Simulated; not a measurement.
# Ge(100) slab, H on both faces (90 atoms): from LDA to hybrid functionals, part 2 of 3

Wanted: a ladder of functionals for Ge(100) slab, H on both faces (90 atoms) at one geometry.

Kohn-Sham DFT, PBE, PAW (set soft_2), plane waves.

The cell: 54 Ge and 36 H. The Brillouin zone is sampled at Γ only, in a cell whose shortest periodic width is 12 Å.

So far. Step 2 (Plane-wave single point): The r.m.s. force component of 0.40 eV/Å sets the scale for the differences below.

## Step 3: Functional HSE06

HSE06 mixes in a quarter of exact exchange at short range, which counters self-interaction, at a higher cost.

This step: Kohn-Sham DFT, HSE06, PAW (set soft_2), plane waves.

Input file input.yaml:

```yaml
crystal:
  lattice:
    - [12.00243, 0.0, 0.0]
    - [0.0, 12.00243, 0.0]
    - [0.0, 0.0, 20.83919]
  atoms:
    [... the 90 atom lines of step 2 ...]
kpoints:
  mp_grid: { grid: [1, 1, 1] }
hamiltonian:
  xc: hse06
scf:
  occupations: { method: fixed }
output:
  forces: true
  populations: true
  dos:
    method: { smearing: { sigma: 0.08 } }
    de: 0.1
    projected:
      site_lists:
        Ge: [Ge]
        H: [H]
        slab: [0, 1, 2, 3, 4, 5, 6, 7, 8, 9, 10, 11, 12, 13, 14, 15, 16, 17, 18, 19, 20, 21, 22, 23, 24, 25, 26, 27, 28, 29, 30, 31, 32, 33, 34, 35, 36, 37, 38, 39, 40, 41, 42, 43, 44, 45, 46, 47, 48, 49, 50, 51, 52, 53]
        hydrogen: [54, 55, 56, 57, 58, 59, 60, 61, 62, 63, 64, 65, 66, 67, 68, 69, 70, 71, 72, 73, 74, 75, 76, 77, 78, 79, 80, 81, 82, 83, 84, 85, 86, 87, 88, 89]
  eigenvalues: true
```

On the command line:

```console
dft run input.yaml --threads 4 --pin off --max-ram 15872MiB --backend cpu --events-out ev --progress --plain --runs-dir out
```

Numbers of over 12 decimals in the logs are rounded to 6 here.

What it wrote:

```text
[...]
davidson cushion auto → on  (no smearing: the cushion is to keep the highest requested band from converging to the state above it; pin scf.eigensolver.cushion to override)
Crystal: 90 atoms, lattice volume = 3002.059 Å³
Basis set: ecut = 420 eV, 58645 PW (Γ), exchange–correlation on 162×162×288 points (8 copies of the dense FFT grid, shifted against one another)
Bands: 486, of which v1, the nominal top of the filled ones, is band 396 counted from 1 (395 counted from 0)
Symmetry: 1 space group operations
[...]
k-points: 1
[...]
SCF iter   1: F=—  HF=-232481.311582 eV  |F-HF|=—  |Δ(HF+E_count)|=         —  Δρ=2.22e-3  dr2=1.77e-1  ethr=1.77e-3  ⟨swp⟩=13.0  Hψ=2162  notcnv=0
[...]
SCF iter   6: F=—  HF=-232481.337087 eV  |F-HF|=—  |Δ(HF+E_count)|=   4.51e-4  Δρ=6.85e-5  dr2=1.76e-4  ethr=2.24e-8  ⟨swp⟩=6.0  Hψ=2363  notcnv=0
SCF iter   7: F=-232481.337165 eV  HF=-232481.337171 eV  |F-HF|=5.98e-6  |Δ(HF+E_count)|=   8.43e-5  Δρ=2.98e-5  dr2=5.37e-5  ethr=2.22e-8  ⟨swp⟩=8.0  Hψ=1380  notcnv=0
SCF 1 stopped early in 7 iterations: F = -232481.337165 eV  dr2 = 5.37e-5
[...]
Exchange kernel: α = 0.2500, screened, ω = 0.2079 Å⁻¹, Wigner–Seitz truncation, v(0) = 1000.4577 eV·Å³, q-mesh 1×1×1, nearest image of the exchange supercell L = 12.00 Å, pair-density grid 54×54×90, without the augmentation charges, whose exchange is taken in its separable form (sized by the pseudopotential files, [...]
Frozen-core exchange: fock
SCF iter   1: F=—  HF=-232530.842767 eV  |F-HF|=—  |Δ(HF+E_count)|=         —  Δρ=7.83e-3  dr2=6.14e-1  ethr=6.78e-8  ⟨swp⟩=16.0  Hψ=3028  notcnv=0
[...]
SCF iter   8: F=—  HF=-232530.569514 eV  |F-HF|=—  |Δ(HF+E_count)|=   3.98e-5  Δρ=1.91e-5  dr2=1.37e-4  ethr=5.69e-9  ⟨swp⟩=5.0  Hψ=1636  notcnv=0
SCF iter   9: F=-232530.569490 eV  HF=-232530.569492 eV  |F-HF|=2.27e-6  |Δ(HF+E_count)|=   2.21e-5  Δρ=1.06e-5  dr2=6.60e-6  ethr=5.69e-9  ⟨swp⟩=5.0  Hψ=1218  notcnv=0
SCF 2 stopped early in 9 iterations: F = -232530.569490 eV  dr2 = 6.60e-6
  Residual-converged pass: ⟨swp⟩=4.0  Hψ=1380  notcnv=0  max |occ|·‖R‖ = 6.6e-6 eV (tolerance 6.7e-6 eV)  dr2=6.62e-6  dr2_onsite=1.55e-7  max |Δocc| = 0.0e0
hybrid outer 1: dexx = +2.824e-1 eV, tail = 1.00e-3 eV
[...]
Frozen-core exchange: fock
SCF iter   1: F=—  HF=-232530.579606 eV  |F-HF|=—  |Δ(HF+E_count)|=         —  Δρ=4.75e-5  dr2=4.15e-5  ethr=6.32e-7  ⟨swp⟩=7.0  Hψ=1191  notcnv=0
[...]
SCF iter   5: F=-232530.579634 eV  HF=-232530.579634 eV  |F-HF|=9.51e-8  |Δ(HF+E_count)|=   3.96e-7  Δρ=1.26e-6  dr2=6.53e-8  ethr=1.54e-11  ⟨swp⟩=9.0  Hψ=1484  notcnv=0  defer=4
SCF 3 converged in 5 iterations: F = -232530.579634 eV  dr2 = 6.53e-8
[...]
hybrid outer 2: dexx = +2.156e-5 eV, tail = 4.53e-7 eV, Δε = 2.38e-3 eV (about 7.17e-5 eV left of the loop's levels), ΔF = 5.25e-3 eV/Å (tail 7.39e-4)
hybrid SCF converged: 2 outer / 14 inner (+7 warm-up), last move |dexx| = 2.16e-5 eV, tail = 4.53e-7 eV
Stability not checked: this state was not tested for a lower state beside it, because the functional holds exact exchange (a hybrid, or Hartree-Fock), whose exchange loop this test does not read (fock_operator; see scf.lower_state_search)
Free energy (F): -232530.579635 eV
Frozen-core exchange: fock
[...]
Internal energy: -232530.579635 eV  (E = F + TS)
E sigma→0 (E₀):  -232530.579635 eV
Fermi energy:    0.426967 eV
[...]
Σ components = -232530.579635   (vs F -232530.579635, Δ=0.00e0)
--- Forces (eV/Å), atoms counted from 1 ---
  atom   1  Ge     0.06186953    -0.44815374     1.32771849
  atom   2  Ge    -0.10494384    -0.56829443    -0.18423122
  atom   3  Ge    -0.00711090     0.15441318     0.35048446
  atom   4  Ge    -0.54876065     0.00590958     0.09071723
[...]
atom  90  H      0.03014453    -0.11686795     0.36987612
  max |Σ_I F_I| component: 1.19e-4 eV/Å
--- Band table (eV) ---
[...]
--- Löwdin populations: 90 sites ---
  site symbol       q [e]
     0     Ge     13.7854
     1     Ge     14.0083
     2     Ge     13.9739
[...]
89      H      1.0457
  spilling = 0.002738 (of n_electrons = 792.000000)
```

It took 19 min on 4 threads of Arm Neoverse V1, shared host; peak memory 9.7 GiB.

Forces differ from the reference by 96 meV/Å r.m.s., 24 % of their size; the gap by +0.82 eV. It took 19 min and 21 cycles; the reference's time can't be set against it, since the two runs asked for unlike analyses.

Read from the output:

```yaml
free_energy: -232530.5796 eV
free_energy_per_atom: -2583.6731 eV/atom
scf_cycles: 21
r_m_s_force_component: 0.4148 eV/Å
longest_force: 2.294 eV/Å
fermi_energy: 0.427 eV
spacing_of_highest_filled_and_lowest_empty_level: 2.041 eV
spilling_of_the_projection: 0.002738
```

Length of the force by element:

```csv
element,coordination,atoms,mean length of the force (eV/Å),spread,least,most
Ge,all,54,0.653,0.404,0.172,2.29
H,all,36,0.545,0.330,0.190,1.40
```

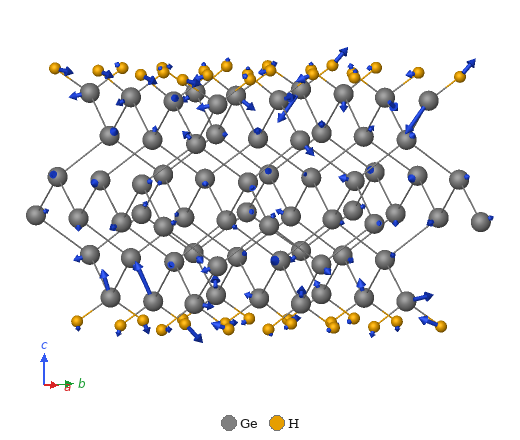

Forces as arrows; the longest in the cell is 2.29 eV/Å. Bonds to atoms that aren't drawn are left out. Some periodic images of atoms are drawn too.

Löwdin charges by element (they lack the spilled electrons, 0.024 e an atom on average):

```csv
element,coordination,atoms,mean charge (e),spread,least,most
Ge,all,54,0.0725,0.0926,-0.0131,0.215
H,all,36,-0.0485,0.0027,-0.0542,-0.0416
```

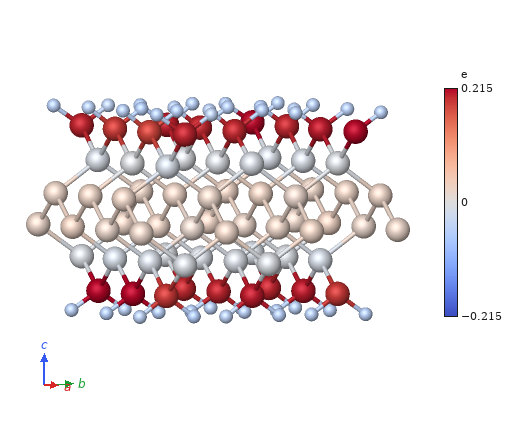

Atoms coloured by Löwdin charge. Bonds to atoms that aren't drawn are left out. Some periodic images of atoms are drawn too.

By region:

```csv
region,atoms,mean length of the force (eV/Å)
slab,54,0.653
hydrogen,36,0.545
```

Density of states as counts of states in windows of 1 eV (from the Fermi level), total and the larger projections:

```csv
from (eV),to (eV),total,slab,Ge p,Ge s,H s,hydrogen
-18,-14,0.0,0.0,0.0,0.0,0.0,0.0
-14,-13,1.9,1.8,0.1,1.7,0.1,0.1
-13,-12,10.1,9.3,1.9,7.4,0.7,0.7
-12,-11,16.9,15.1,3.6,11.5,1.7,1.7
-11,-10,19.0,15.5,3.6,11.9,3.3,3.3
-10,-9,14.0,11.3,3.2,8.2,2.5,2.5
-9,-8,10.2,8.5,3.1,5.5,1.6,1.6
-8,-7,16.0,13.9,6.5,7.4,2.0,2.0
-7,-6,15.9,13.3,7.2,6.0,2.5,2.5
-6,-5,22.0,12.3,9.2,3.0,9.4,9.4
-5,-4,11.8,9.2,6.9,2.3,2.4,2.4
-4,-3,23.5,21.7,21.1,0.6,1.6,1.6
-3,-2,39.0,32.0,31.5,0.5,6.8,6.8
-2,-1,36.0,33.2,32.4,0.7,2.6,2.6
-1,0,15.0,14.5,14.4,0.0,0.4,0.4
0,1,0.6,0.6,0.6,0.0,0.0,0.0
1,2,0.8,0.8,0.4,0.4,0.0,0.0
2,3,29.5,26.5,15.3,11.1,1.4,1.4
3,4,31.8,25.1,18.4,6.6,2.2,2.2
4,5,38.2,24.2,20.6,3.5,2.7,2.7
```

The curve was stored every 0.10 eV, coarse against its broadening of 0.08 eV, so these counts are rough.

With fixed occupations the program's Fermi level is the highest filled level; weight inside the gap is the broadening of levels at its edges.

The stored curve holds about 252 of the 792 electrons; the rest, give or take the few that broadening carries across the Fermi level, lie in deeper levels below its range.

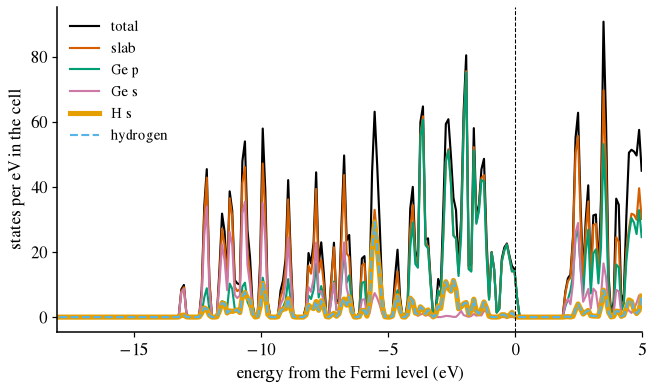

Total and projected density of states, with the broadening of the input.

The levels nearest the highest filled one (over half full), pooled over k-points and spins:

```csv
level less the highest filled one (eV),occupation
-0.505,2
-0.442,2
-0.322,2
-0.259,2
-0.131,2
0,2
2.04,0
2.21,0
2.33,0
2.35,0
2.42,0
2.44,0
```

## Step 4: Functional r2SCAN (500 eV)

The meta-GGA r2SCAN uses the kinetic energy density as well as the density and its gradient. Besides, the cutoff goes from 420 to 500 eV.

This step: Kohn-Sham DFT, r2SCAN, PAW (set soft_2), plane waves.

Changes to input.yaml since step 3:

```diff
@@ -10,3 +10,3 @@
 hamiltonian:
-  xc: hse06
+  xc: r2scan
 scf:
```

What it wrote:

```text
[...]
Crystal: 90 atoms, lattice volume = 3002.059 Å³
Basis set: ecut = 500 eV, 75995 PW (Γ), exchange–correlation on 360×360×640 points (64 copies of the dense FFT grid, shifted against one another)
Bands: 486, of which v1, the nominal top of the filled ones, is band 396 counted from 1 (395 counted from 0)
Symmetry: 1 space group operations
[...]
k-points: 1
[...]
SCF iter   1: F=—  HF=-232912.351743 eV  |F-HF|=—  |Δ(HF+E_count)|=         —  Δρ=5.26e-3  dr2=4.61e-1  dr2_τ=2.77e-1  ethr=1.77e-3  ⟨swp⟩=5.0  Hψ=1500  notcnv=0  defer=81
[...]
SCF iter   9: F=—  HF=-232912.129160 eV  |F-HF|=—  |Δ(HF+E_count)|=   6.32e-7  Δρ=3.55e-6  dr2=3.68e-7  dr2_τ=7.29e-9  ethr=7.47e-10  ⟨swp⟩=2.0  Hψ=509  notcnv=0  defer=86
SCF iter  10: F=-232912.129161 eV  HF=-232912.129161 eV  |F-HF|=1.95e-8  |Δ(HF+E_count)|=   3.73e-7  Δρ=1.11e-6  dr2=4.57e-8  dr2_τ=7.34e-10  ethr=1.26e-11  ⟨swp⟩=14.0  Hψ=2984  notcnv=0
SCF 1 converged in 10 iterations: F = -232912.129161 eV  dr2 = 4.57e-8
[...]
SCF converged after 10 iterations
Free energy (F): -232912.129161 eV
[...]
Internal energy: -232912.129161 eV  (E = F + TS)
E sigma→0 (E₀):  -232912.129161 eV
Fermi energy:    0.637824 eV
[...]
Σ components = -232912.129161   (vs F -232912.129161, Δ=0.00e0)
--- Forces (eV/Å), atoms counted from 1 ---
  atom   1  Ge     0.05569260    -0.44415827     1.31408255
  atom   2  Ge    -0.10342272    -0.54566994    -0.19284343
  atom   3  Ge    -0.00889462     0.14843896     0.33053665
  atom   4  Ge    -0.52910123     0.00419302     0.08755960
[...]
atom  90  H      0.03054808    -0.10795082     0.33111187
  max |Σ_I F_I| component: 3.31e-5 eV/Å
--- Band table (eV) ---
[...]
--- Löwdin populations: 90 sites ---
  site symbol       q [e]
     0     Ge     13.7991
     1     Ge     14.0056
     2     Ge     13.9729
[...]
89      H      1.0398
  spilling = 0.002779 (of n_electrons = 792.000000)
```

It took 2.3 min on 4 threads; peak memory 8.1 GiB.

Forces differ from the reference by 103 meV/Å r.m.s., 26 % of their size; the gap by +0.37 eV. It took 2.3 min and 10 cycles; the reference's time can't be set against it, since the two runs asked for unlike analyses.

## Step 5: Functional LDA

LDA has no gradient correction and tends to overbind.

This step: Kohn-Sham DFT, LDA, PAW (set soft_2), plane waves.

Changes to input.yaml since step 4:

```diff
@@ -10,3 +10,3 @@
 hamiltonian:
-  xc: r2scan
+  xc: lda
 scf:
```

What it wrote:

```text
[...]
Crystal: 90 atoms, lattice volume = 3002.059 Å³
Basis set: ecut = 420 eV, 58645 PW (Γ)
Bands: 486, of which v1, the nominal top of the filled ones, is band 396 counted from 1 (395 counted from 0)
Symmetry: 1 space group operations
[...]
k-points: 1
[...]
SCF iter   1: F=—  HF=-228190.924304 eV  |F-HF|=—  |Δ(HF+E_count)|=         —  Δρ=5.63e-3  dr2=1.44e0  ethr=1.77e-3  ⟨swp⟩=5.0  Hψ=1499  notcnv=0  defer=82
[...]
SCF iter  10: F=—  HF=-228190.503768 eV  |F-HF|=—  |Δ(HF+E_count)|=   1.24e-7  Δρ=1.42e-6  dr2=1.21e-7  ethr=1.26e-11  ⟨swp⟩=14.0  Hψ=2390  notcnv=0
SCF iter  11: F=-228190.503768 eV  HF=-228190.503768 eV  |F-HF|=1.37e-9  |Δ(HF+E_count)|=   7.51e-9  Δρ=4.29e-7  dr2=7.60e-9  ethr=1.26e-11  ⟨swp⟩=5.0  Hψ=1195  notcnv=0
SCF 1 converged in 11 iterations: F = -228190.503768 eV  dr2 = 7.60e-9
[...]
SCF converged after 11 iterations
Free energy (F): -228190.503768 eV
[...]
Internal energy: -228190.503768 eV  (E = F + TS)
E sigma→0 (E₀):  -228190.503768 eV
Fermi energy:    0.614555 eV
[...]
Σ components = -228190.503768   (vs F -228190.503768, Δ=0.00e0)
--- Forces (eV/Å), atoms counted from 1 ---
  atom   1  Ge     0.04945870    -0.42929099     1.60096775
  atom   2  Ge    -0.09931820    -0.50585515    -0.16734563
  atom   3  Ge    -0.00655831     0.13654043     0.30926019
  atom   4  Ge    -0.48984686     0.00088311     0.07610551
[...]
atom  90  H      0.02202558    -0.36423916     0.38407876
  max |Σ_I F_I| component: 2.30e-4 eV/Å
--- Band table (eV) ---
[...]
--- Löwdin populations: 90 sites ---
  site symbol       q [e]
     0     Ge     13.8685
     1     Ge     14.0012
     2     Ge     13.9767
[...]
89      H      1.0156
  spilling = 0.002362 (of n_electrons = 792.000000)
```

Run time: 66 s. Hardware: 4 threads; peak memory 3.5 GiB.

Forces differ from the reference by 86 meV/Å r.m.s., 22 % of their size; the gap by -0.16 eV.

## Step 6: Functional PBEsol

PBEsol restores the gradient expansion of exchange for slowly varying densities and usually gives shorter bonds in solids than PBE.

This step: Kohn-Sham DFT, PBEsol, PAW (set soft_2), plane waves.

Changes to input.yaml since step 5:

```diff
@@ -10,3 +10,3 @@
 hamiltonian:
-  xc: lda
+  xc: pbesol
 scf:
```

What it wrote:

```text
[...]
Crystal: 90 atoms, lattice volume = 3002.059 Å³
Basis set: ecut = 420 eV, 58645 PW (Γ), exchange–correlation on 162×162×288 points (8 copies of the dense FFT grid, shifted against one another)
Bands: 486, of which v1, the nominal top of the filled ones, is band 396 counted from 1 (395 counted from 0)
Symmetry: 1 space group operations
[...]
k-points: 1
[...]
SCF iter   1: F=—  HF=-230232.971636 eV  |F-HF|=—  |Δ(HF+E_count)|=         —  Δρ=3.31e-3  dr2=6.20e-1  ethr=1.77e-3  ⟨swp⟩=5.0  Hψ=1500  notcnv=0  defer=81
[...]
SCF iter   9: F=—  HF=-230232.825775 eV  |F-HF|=—  |Δ(HF+E_count)|=   1.08e-6  Δρ=3.51e-6  dr2=3.81e-7  ethr=4.46e-10  ⟨swp⟩=2.0  Hψ=499  notcnv=0  defer=81
SCF iter  10: F=-230232.825775 eV  HF=-230232.825775 eV  |F-HF|=1.62e-8  |Δ(HF+E_count)|=   5.99e-7  Δρ=1.16e-6  dr2=8.60e-8  ethr=1.26e-11  ⟨swp⟩=15.0  Hψ=2830  notcnv=0
SCF 1 converged in 10 iterations: F = -230232.825775 eV  dr2 = 8.60e-8
[...]
SCF converged after 10 iterations
Free energy (F): -230232.825775 eV
[...]
Internal energy: -230232.825775 eV  (E = F + TS)
E sigma→0 (E₀):  -230232.825775 eV
Fermi energy:    0.782767 eV
[...]
Σ components = -230232.825775   (vs F -230232.825775, Δ=0.00e0)
--- Forces (eV/Å), atoms counted from 1 ---
  atom   1  Ge     0.05586426    -0.43495449     1.51380685
  atom   2  Ge    -0.09897133    -0.52200269    -0.16829819
  atom   3  Ge    -0.00443054     0.13971987     0.32346426
  atom   4  Ge    -0.50302943     0.00307609     0.07836896
[...]
atom  90  H      0.02100167    -0.38345980     0.44696986
  max |Σ_I F_I| component: 2.70e-5 eV/Å
--- Band table (eV) ---
[...]
--- Löwdin populations: 90 sites ---
  site symbol       q [e]
     0     Ge     13.8423
     1     Ge     14.0052
     2     Ge     13.9769
[...]
89      H      1.0244
  spilling = 0.002452 (of n_electrons = 792.000000)
```

The job ended after 64 s (4 threads; peak memory 3.8 GiB; 4.1 min of CPU time).

Forces differ from the reference by 58 meV/Å r.m.s., 14 % of their size; the gap by -0.043 eV.

## Step 7: All settings compared

Differences are against the plane-wave reference (Kohn-Sham DFT, PBE, PAW (set soft_2), plane waves), whose r.m.s. force component is 0.401 eV/Å. Times are for 4 threads of Arm Neoverse V1, shared host. The reference's time includes grids, which some other runs skip.

```csv
run,"Δ force, r.m.s. (meV/Å)",share of r.m.s. force (%),Δ gap (eV),cycles,time,host memory (GiB)
reference,-,-,-,10,81 s,3.8
functional HSE06,96.2,24.0,0.818,21,19 min,9.7
functional r2SCAN (500 eV),103,25.7,0.372,10,2.3 min,8.1
functional LDA,86.4,21.6,-0.163,11,66 s,3.5
functional PBEsol,57.5,14.4,-0.0431,10,64 s,3.8
```

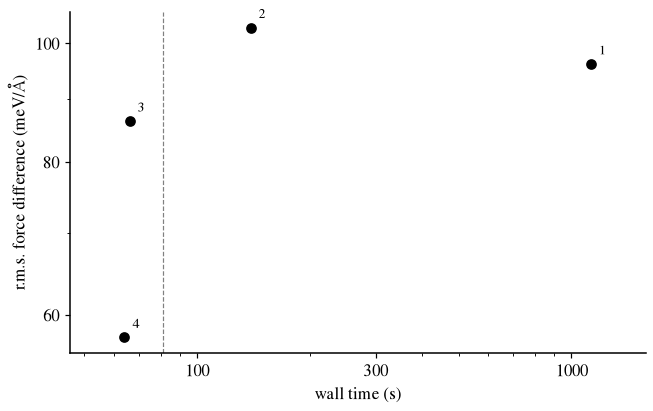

Force difference from the reference against wall time; the dashed line marks the reference's time. Points: 1 functional HSE06; 2 functional r2SCAN (500 eV); 3 functional LDA; 4 functional PBEsol.

(Part 2 of 3 ends here.)

[Logs are printed without paths, hosts, clocks, repeated set-up lines and the standing remarks that a program may print on its own settings, such as how far it seeks lower states.]

[Hosts, paths, dates, database ids (printed as entryN), source tags and the programs' standing remarks are cut or masked in the printed files.]
